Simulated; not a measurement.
# Current across vacuum gaps: Ir(100) / 4.75 Å vacuum / Ir(100) and others, part 2 of 2

The current across several gaps between the same faces, first Ir(100) / 4.75 Å vacuum / Ir(100).

unnamed code; plane-wave DFT, LDA, PAW files; density and current solved under bias between two reservoirs (Landauer), atoms on ideal sites; PAW set soft_1.

So far, I/V at the lowest positive bias, per cell (G₀): step 2 (gap of 4.75 Å) 0.149; step 3 (another cell, gap 6.5 A, plane to plane) 0.00435.

## (4) The sweep at 3.25 Å, gap 3.25 A, plane to plane

The electrodes are moved to 3.25 Å; the physical settings stay.

The cell differs from the one that the last finished run ended in (c 66.573 → 63.323 Å).

The input, input.yaml:

```yaml
crystal:
  lattice:
    - [2.7148657757, 0.0, 0.0]
    - [0.0, 2.7148657757, 0.0]
    - [0.0, 0.0, 63.3228]
  atoms:
    - { symbol: Ir, position: [0.0, 0.0, 0.1105447011] }
    - { symbol: Ir, position: [0.5, 0.5, 0.1408607958] }
    - { symbol: Ir, position: [0.0, 0.0, 0.1711768905] }
    - { symbol: Ir, position: [0.5, 0.5, 0.2014929851] }
    - { symbol: Ir, position: [0.0, 0.0, 0.2318090798] }
    - { symbol: Ir, position: [0.5, 0.5, 0.2621251745] }
    - { symbol: Ir, position: [0.0, 0.0, 0.2924412692] }
    - { symbol: Ir, position: [0.5, 0.5, 0.3227573639] }
    - { symbol: Ir, position: [0.0, 0.0, 0.3530734585] }
    - { symbol: Ir, position: [0.5, 0.5, 0.3833895532] }
    - { symbol: Ir, position: [0.0, 0.0, 0.4137056479] }
    - { symbol: Ir, position: [0.5, 0.5, 0.4440217426] }
    - { symbol: Ir, position: [0.0, 0.0, 0.4743378372] }
    - { symbol: Ir, position: [0.0, 0.0, 0.5256621628] }
    - { symbol: Ir, position: [0.5, 0.5, 0.5559782574] }
    - { symbol: Ir, position: [0.0, 0.0, 0.5862943521] }
    - { symbol: Ir, position: [0.5, 0.5, 0.6166104468] }
    - { symbol: Ir, position: [0.0, 0.0, 0.6469265415] }
    - { symbol: Ir, position: [0.5, 0.5, 0.6772426361] }
    - { symbol: Ir, position: [0.0, 0.0, 0.7075587308] }
    - { symbol: Ir, position: [0.5, 0.5, 0.7378748255] }
    - { symbol: Ir, position: [0.0, 0.0, 0.7681909202] }
    - { symbol: Ir, position: [0.5, 0.5, 0.7985070149] }
    - { symbol: Ir, position: [0.0, 0.0, 0.8288231095] }
    - { symbol: Ir, position: [0.5, 0.5, 0.8591392042] }
    - { symbol: Ir, position: [0.0, 0.0, 0.8894552989] }
kpoints:
  mp_grid: { grid: [7, 7, 1] }
hamiltonian:
  xc: lda
  pseudopotentials: { kind: paw, paw: { folder: soft_1 }, xc_functional: pbe }
scf:
  occupations: { method: fermi_dirac, width: 0.1 }
  max_iter: 80
output:
  current_voltage:
    leads: [[5, 7], [18, 20]]
    bias: [0.6]
    kmesh: [20, 20]
    de: 0.036
    electrode_ends: [12, 13]
  write_potential: true
  write_density: true
  volumetric_format: npy
```

Started as:

```
dft run input.yaml --threads 4 --pin off --max-ram 15360MiB --backend cpu --events-out ev --progress --plain --runs-dir out
```

Numbers of over 12 decimals in the logs are rounded to 6 here.

Log:

```text
[...]
Crystal: 26 atoms, lattice volume = 466.720 Å³
Basis set: ecut = 420 eV, 9303 PW (Γ)
Bands: 266, of which v1, the nominal top of the filled ones, is band 221 counted from 1 (220 counted from 0)
Symmetry: 16 space group operations
[...]
k-points: 10 of 49
[...]
k-point 2: bands = [... 217 lower, 18.1359, 18.1509, 18.2105, 18.2243, 18.2544, 18.2792, 18.3273, 18.3288, ... 41 higher]
  k-point 9: bands = [... 217 lower, 19.7371, 19.7459, 19.7460, 19.7597, 19.7597, 19.7635, 19.7647, 19.7975, ... 41 higher]
--- Current–voltage curve ---
[...]
electrodes : end at 30.04 and 33.29 Å
  density    : 293 bands, filled at a thermal energy of 1.000e-1 eV; current at 300 K
[...]
At 0 V the conductance is 5.0915e-5 S, 6.9080e14 S/m².
[key lines of the parts left out:]
SCF converged after 11 iterations
Free energy (F): -303273.532676 eV
Fermi energy:    18.751909 eV
```

Elapsed: 9 min, on 4 threads of Arm Neoverse V1, shared host; peak memory 3.9 GiB.

Numbers from this step:

| Item | Value |
| --- | --- |
| free energy | -303273.5327 eV |
| energy at zero smearing | -303273.1549 eV |
| Fermi energy | 18.75 eV |
| conductance at 0 V | 6.91e14 S/m² |
| conductance at 0 V per cell | 0.6571 G₀ |
| current at 0.6 V | 2.71e-5 A |
| voltage drop at 0.6 V | 0.4024 V |
| I/V at the lowest positive bias, per cell | 0.5823 G₀ |

Cell area 7.370 Å². Current through one cell, I against bias:

```csv
bias (V),"current through one cell, I (μA)"
0.000,0
0.600,27.1
```

I/V at 0.6 V is 0.5823 G0 per cell, against 0.004346 at 6.5 Å.

By hand for the two widest gaps: β = ln(0.149/0.00435) / (6.5 − 4.75) Å = 2.02 Å⁻¹, and ħ²β²/8m = 0.9525 eV Å² × β² = 3.88 eV.

## (5) Cost and result by level

Times are for 4 threads of Arm Neoverse V1, shared host. The runs compared:

```csv
no.,"gap (A, plane to plane)","I/V at the lowest positive bias, per cell (G₀)",current at 0.6 V (A),time,memory (GiB)
1,3.25,0.5823,2.71e-5,9 min,3.9
2,4.75,0.1487,6.91e-6,10 min,4.4
3,6.5,0.004346,2.02e-7,9.6 min,4.1
```

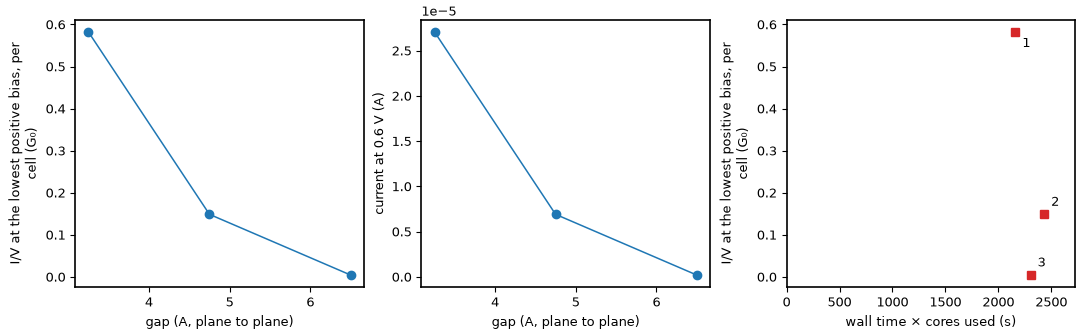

The series as plots; the last panel sets the first result against cost, with the runs numbered as in the table.

The runs together. Transmission per spin at 0 V, zone mean against energy, zero at the Fermi level:

```csv
energy (eV),3.25,4.75,6.5
-0.288,0.578,0.216,0.00824
-0.252,0.589,0.220,0.00775
-0.216,0.575,0.217,0.00849
-0.180,0.600,0.195,0.0240
-0.144,0.646,0.195,0.00484
-0.108,0.659,0.198,0.00434
-0.072,0.651,0.212,0.00453
-0.036,0.652,0.204,0.00382
0.000,0.664,0.193,0.00423
0.036,0.670,0.180,0.00344
0.072,0.664,0.175,0.00301
0.108,0.685,0.181,0.00755
0.144,0.703,0.175,0.00822
0.180,0.711,0.178,0.00801
0.216,0.745,0.162,0.00584
0.252,0.769,0.176,0.00435
0.288,0.801,0.163,0.0177
```

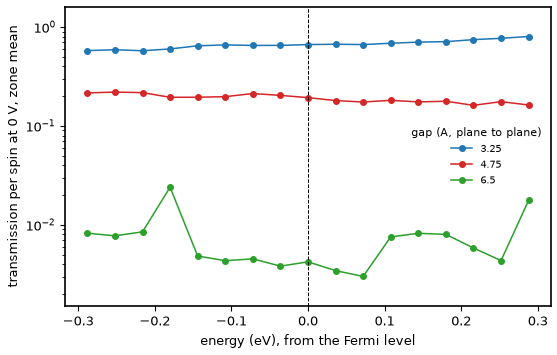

Transmission per spin at 0 V, zone mean, plotted against energy.

## (6) Summary of results

| Item | Value |
| --- | --- |
| I/V at 0.6 V, gap 3.25 Å | 0.5823 G0 per cell |
| I/V at 0.6 V, gap 4.75 Å | 0.1487 G0 per cell |
| I/V at 0.6 V, gap 6.5 Å | 0.004346 G0 per cell |
| decay constant β over all gaps | 1.52 Å⁻¹ |
| decay constant β between the two widest gaps | 2.02 Å⁻¹ |
| apparent barrier ħ²β²/8m from the widest gaps | 3.88 eV |

Between the two widest gaps the current (at 0.6 V) falls by a factor of 7.5 per ångström (β = 2.0 Å⁻¹), an apparent barrier of 3.9 eV. The gaps are counted from plane to plane of nuclei. Over all gaps β is 1.5 Å⁻¹, lower, since the current saturates towards contact (0.58 G0 per cell at 3.25 Å). An apparent barrier under the work function is expected while the two surface potentials overlap. The conductance at 0 V is 1.3 times I/V at 4.75 Å. At 4.75 Å the 0 V transmission averaged over ±0.3 eV is 0.19; the step from there to 0.15 is the change of the transmission under bias. The decay is taken from the current. At 0.6 V the share of the bias that falls between the cuts in the two leads rises from 67 % at 3.25 Å to 99.5 % at 6.5 Å. On every other k-point the current at 3.25 Å differs by up to 3.8 % (at 0.6 V), a sign, though no proof, that the mesh serves. Spin-orbit coupling is left out, which matters for Ir.

[Logs are printed without paths, hosts, clocks, repeated set-up lines and the standing remarks that a program may print on its own settings, such as how far it seeks lower states.]

[Hosts, paths, dates, database ids (printed as entryN), source tags and the programs' standing remarks are cut or masked in the printed files.]
